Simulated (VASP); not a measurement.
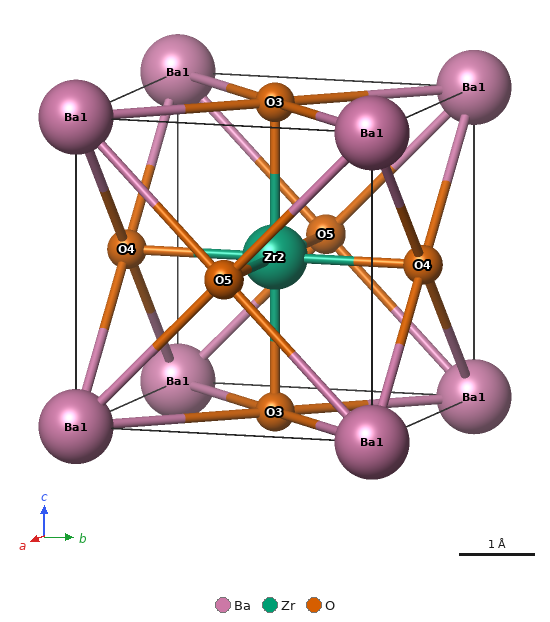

*The structure as given in the input (ball-and-stick view of the cell of the calculation, seen slightly off an axis; atoms are numbered from 1 in the order of the input).*

**Single-point calculation, with input and output: BaZrO$_{3}$**

BaZrO$_{3}$ (5 atoms in the cell), computed with DFT, plane waves, PAW, settings varied from a PBE run (VASP 6.6.1).

The structure was built on a prototype by a generator; it need not be a known phase. The geometry comes from this level: r2SCAN (a point of a series of strains).

## INCAR
```
ENCUT = 520.000000
SIGMA = 0.020000
EDIFF = 1.00e-07
PREC = Accurate
IBRION = -1
ISIF = 2
ISMEAR = -1
NBANDS = 28
NELM = 120
NSW = 0
LASPH = .TRUE.
LCHARG = .FALSE.
LWAVE = .FALSE.
GGA = PS
LREAL = .TRUE.
```

## KPOINTS
```
KPOINTS created by Atomic Simulation Environment
0
Gamma
6 6 6
0 0 0
```

## POSCAR
```
Ba Zr O
 1.0000000000000000
     4.2053551814048991   -0.0000000000000000    0.0000000000000000
     0.0000000000000000    4.2053551814048991    0.0000000000000000
     0.0000000000000000    0.0000000000000000    4.2053551814048991
 Ba  Zr  O
   1   1   3
Cartesian
 -0.0000000000000000 -0.0000000000000000  0.0000000000000000
  2.1026775907024495  2.1026775907024495  2.1026775907024495
  2.1026775907024495  2.1026775907024495  0.0000000000000000
  2.1026775907024495 -0.0000000000000000  2.1026775907024495
  0.0000000000000000  2.1026775907024495  2.1026775907024495
```

Launched with:
```bash
mpirun -np 1 vasp_std
```

## OSZICAR
```
N       E                     dE             d eps       ncg     rms          rms(c)
DAV:   1     0.309207075993E+03    0.30921E+03   -0.21844E+04  1120   0.140E+03
DAV:   2    -0.294442141232E+02   -0.33865E+03   -0.32800E+03  1408   0.351E+02
DAV:   3    -0.497775834450E+02   -0.20333E+02   -0.20256E+02  1744   0.806E+01
DAV:   4    -0.503327059156E+02   -0.55512E+00   -0.55449E+00  1540   0.108E+01
DAV:   5    -0.503444258575E+02   -0.11720E-01   -0.11719E-01  1572   0.121E+00    0.286E+01
DAV:   6    -0.436364021342E+02    0.67080E+01   -0.34099E+01  1332   0.359E+01    0.131E+01
DAV:   7    -0.434845760498E+02    0.15183E+00   -0.25905E+00  1552   0.879E+00    0.785E+00
DAV:   8    -0.434448900214E+02    0.39686E-01   -0.35191E-01  1328   0.420E+00    0.696E-01
DAV:   9    -0.434405468114E+02    0.43432E-02   -0.55589E-02  1548   0.130E+00    0.533E-01
DAV:  10    -0.434410920834E+02   -0.54527E-03   -0.14360E-02  1520   0.956E-01    0.244E-01
DAV:  11    -0.434407159670E+02    0.37612E-03   -0.19843E-03  1388   0.365E-01    0.320E-02
DAV:  12    -0.434407406114E+02   -0.24644E-04   -0.13589E-04  1416   0.771E-02    0.420E-02
DAV:  13    -0.434407358147E+02    0.47968E-05   -0.17151E-05  1512   0.299E-02    0.416E-03
DAV:  14    -0.434407358512E+02   -0.36535E-07   -0.18652E-06  1324   0.966E-03    0.291E-03
DAV:  15    -0.434407358460E+02    0.52337E-08   -0.24289E-07  1276   0.380E-03
   1 F= -.43440736E+02 E0= -.43440736E+02  d E =-.106251E-12
```

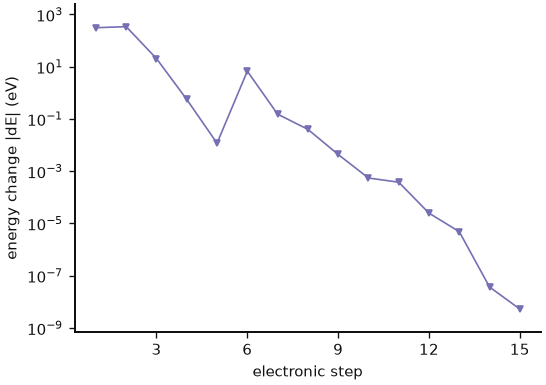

*Convergence of the self-consistent field: energy change |dE| against the electronic step.*

It takes 15 electronic steps. The density is held fixed in the first few steps, and dE rises again when its update begins.

## Parts of OUTCAR
```
k-points           NKPTS =     20   k-points in BZ     NKDIM =     20   number of bands    NBANDS=     28

   NELECT =      40.0000    total number of electrons

   dimension x,y,z NGX =    32 NGY =   32 NGZ =   32
   dimension x,y,z NGXF=    64 NGYF=   64 NGZF=   64

  energy-cutoff  :      520.00
  volume of cell :       74.37
      direct lattice vectors                 reciprocal lattice vectors
     4.205355181  0.000000000  0.000000000     0.237792043  0.000000000  0.000000000
     0.000000000  4.205355181  0.000000000     0.000000000  0.237792043  0.000000000
     0.000000000  0.000000000  4.205355181     0.000000000  0.000000000  0.237792043

 k-points in reciprocal lattice and weights: KPOINTS created by Atomic Simulation Env
   0.00000000  0.00000000  0.00000000       0.005
   0.16666667  0.00000000  0.00000000       0.028
   0.33333333  0.00000000  0.00000000       0.028
   0.50000000  0.00000000  0.00000000       0.014
   0.16666667  0.16666667  0.00000000       0.056
   0.33333333  0.16666667  0.00000000       0.111
   0.50000000  0.16666667  0.00000000       0.056
   0.33333333  0.33333333  0.00000000       0.056
   0.50000000  0.33333333  0.00000000       0.056
   0.50000000  0.50000000  0.00000000       0.014
   0.16666667  0.16666667  0.16666667       0.037
   0.33333333  0.16666667  0.16666667       0.111
   0.50000000  0.16666667  0.16666667       0.056
   0.33333333  0.33333333  0.16666667       0.111
   0.50000000  0.33333333  0.16666667       0.111
   0.50000000  0.50000000  0.16666667       0.028
   0.33333333  0.33333333  0.33333333       0.037
   0.50000000  0.33333333  0.33333333       0.056
   0.50000000  0.50000000  0.33333333       0.028
   0.50000000  0.50000000  0.50000000       0.005

 E-fermi :   4.0860

 k-point     1 :       0.0000    0.0000    0.0000
  band No.  band energies     occupation
      1     -43.3691      2.00000
      2     -21.7070      2.00000
      3     -21.5670      2.00000
      4     -21.5670      2.00000
      5     -21.5670      2.00000
      6     -12.6707      2.00000
      7     -12.3719      2.00000
      8     -12.3719      2.00000
      9      -6.8386      2.00000
     10      -6.8386      2.00000
     11      -6.8386      2.00000
     12       2.0835      2.00000
     13       2.0835      2.00000
     14       2.0835      2.00000
     15       2.5730      2.00000
     16       2.5730      2.00000
     17       2.5730      2.00000
     18       3.3277      2.00000
     19       3.3277      2.00000
     20       3.3277      2.00000
     21       6.6503      0.00000
     22       6.6503      0.00000
     23       6.6503      0.00000
     24       8.0967      0.00000
     25       8.0967      0.00000
     26       9.2090      0.00000
     27      10.9267      0.00000
     28      10.9267      0.00000

 k-point     2 :       0.1667    0.0000    0.0000
  band No.  band energies     occupation
      1     -43.3683      2.00000
      2     -21.7803      2.00000
      3     -21.5653      2.00000
      4     -21.5653      2.00000
      5     -21.5400      2.00000
      6     -12.6752      2.00000
      7     -12.3659      2.00000
      8     -12.1930      2.00000
      9      -6.8214      2.00000
     10      -6.8214      2.00000
     11      -6.7874      2.00000
     12       1.6370      2.00000
     13       1.9927      2.00000
     14       1.9927      2.00000
     15       2.3216      2.00000
     16       2.3216      2.00000
     17       2.3706      2.00000
     18       2.6753      2.00000
     19       3.2398      2.00000
     20       3.2398      2.00000
     21       6.7470      0.00000
     22       7.2620      0.00000
     23       7.2620      0.00000
     24       8.5324      0.00000
     25       8.5460      0.00000
     26       9.7967      0.00000
     27      10.9276      0.00000
     28      11.6817      0.00000

 k-point     3 :       0.3333    0.0000    0.0000
  band No.  band energies     occupation
      1     -43.3667      2.00000
      2     -21.9047      2.00000
      3     -21.5619      2.00000
      4     -21.5619      2.00000
      5     -21.5033      2.00000
      6     -12.7776      2.00000
      7     -12.3537      2.00000
      8     -11.7089      2.00000
      9      -6.7867      2.00000
     10      -6.7867      2.00000
     11      -6.6862      2.00000
     12       0.4976      2.00000
     13       1.7666      2.00000
     14       1.7666      2.00000
     15       1.9491      2.00000
     16       1.9491      2.00000
     17       1.9702      2.00000
     18       2.0208      2.00000
     19       3.1308      2.00000
     20       3.1308      2.00000
     21       6.9675      0.00000
     22       8.4838      0.00000
     23       8.4838      0.00000
     24       9.4162      0.00000
     25       9.5405      0.00000
     26      10.9215      0.00000
     27      11.0831      0.00000
     28      11.1776      0.00000

 k-point     4 :       0.5000    0.0000    0.0000
  band No.  band energies     occupation
      1     -43.3659      2.00000
      2     -21.9621      2.00000
      3     -21.5602      2.00000
      4     -21.5602      2.00000
      5     -21.4874      2.00000
      6     -12.8366      2.00000
      7     -12.3473      2.00000
      8     -11.4381      2.00000
      9      -6.7691      2.00000
     10      -6.7691      2.00000
     11      -6.6360      2.00000
     12      -0.0996      2.00000
     13       1.6314      2.00000
     14       1.6314      2.00000
     15       1.7388      2.00000
     16       1.8149      2.00000
     17       1.8149      2.00000
     18       1.8661      2.00000
     19       3.0934      2.00000
     20       3.0934      2.00000
     21       7.0962      0.00000
     22       9.1838      0.00000
     23       9.1838      0.00000
     24       9.8896      0.00000
     25      10.1137      0.00000
     26      10.7840      0.00000
     27      10.9066      0.00000
     28      11.9910      0.00000

 k-point     5 :       0.1667    0.1667    0.0000
  band No.  band energies     occupation
      1     -43.3675      2.00000
      2     -21.7972      2.00000
      3     -21.6272      2.00000
      4     -21.5637      2.00000
      5     -21.5080      2.00000
      6     -12.6243      2.00000
      7     -12.2366      2.00000
      8     -12.1792      2.00000
      9      -6.8639      2.00000
     10      -6.8014      2.00000
     11      -6.7217      2.00000
     12       1.3980      2.00000
     13       1.6923      2.00000
     14       1.7998      2.00000
     15       1.8985      2.00000
     16       2.1005      2.00000
     17       2.4927      2.00000
     18       2.5842      2.00000
     19       2.9547      2.00000
     20       3.1289      2.00000
     21       7.3045      0.00000
     22       7.3781      0.00000
     23       7.5812      0.00000
     24       8.9956      0.00000
     25       9.0054      0.00000
     26      10.1697      0.00000
     27      11.3538      0.00000
     28      11.6053      0.00000

 [... the levels of 14 k-points are left out ...]

 k-point    20 :       0.5000    0.5000    0.5000
  band No.  band energies     occupation
      1     -43.3597      2.00000
      2     -21.7902      2.00000
      3     -21.7902      2.00000
      4     -21.7902      2.00000
      5     -21.5802      2.00000
      6     -11.4567      2.00000
      7     -11.4567      2.00000
      8     -11.4567      2.00000
      9      -7.3295      2.00000
     10      -7.3295      2.00000
     11      -7.3295      2.00000
     12      -0.1651      2.00000
     13      -0.1651      2.00000
     14       0.0325      2.00000
     15       1.0041      2.00000
     16       1.0041      2.00000
     17       1.0041      2.00000
     18       3.5591      2.00000
     19       3.5591      2.00000
     20       3.5591      2.00000
     21       9.4298      0.00000
     22       9.4298      0.00000
     23       9.4298      0.00000
     24      10.4737      0.00000
     25      10.4737      0.00000
     26      10.4737      0.00000
     27      12.6645      0.00000
     28      12.6645      0.00000

  Total       -6.6733950     -6.6733950     -6.6733950     -0.0000000     -0.0000000      0.0000000
  in kB     -143.7637422   -143.7637422   -143.7637422     -0.0000000     -0.0000000      0.0000000
  external PRESSURE =    -143.7637422 kB  Pullay stress =       0.0000000 kB

 POSITION                                       TOTAL-FORCE (eV/Angst)
 -----------------------------------------------------------------------------------
      0.00000      0.00000      0.00000         0.000000      0.000000      0.000000
      2.10268      2.10268      2.10268         0.000000      0.000000      0.000000
      2.10268      2.10268      0.00000         0.000000      0.000000      0.000000
      2.10268      0.00000      2.10268         0.000000      0.000000      0.000000
      0.00000      2.10268      2.10268         0.000000      0.000000      0.000000
 -----------------------------------------------------------------------------------
    total drift:                                0.000000     -0.000000     -0.000000

  FREE ENERGIE OF THE ION-ELECTRON SYSTEM (eV)
  ---------------------------------------------------
  free  energy   TOTEN  =       -43.4407358460 eV

  energy  without entropy=      -43.4407358460  energy(sigma->0) =      -43.44073585
```

## Key numbers

| quantity | value |
| --- | --- |
| outcome | converged |
| space group (tolerance 0.01 Å) | Pm-3m (221) |
| electrons treated | 40 |
| free energy | −43.4407 eV |
| Fermi energy | 4.086 eV |
| band gap | 3.09 eV |
| pressure | −14.38 GPa |
| largest force (length of the vector) | under 0.001 eV/Å |
| hardware | 1 CPU thread, shared host |
| wall time | 56 s |
| peak memory | 0.19 GiB |

## Remarks

Settings chosen away from the usual ones: GGA = PS; METAGGA = null; LREAL = .TRUE.. These settings are looser than, or depart from, a standard set-up, so the numbers are not reference values for this system.

Hardware: one MPI rank of Intel Xeon Platinum 8488C. The machine was shared with other jobs.
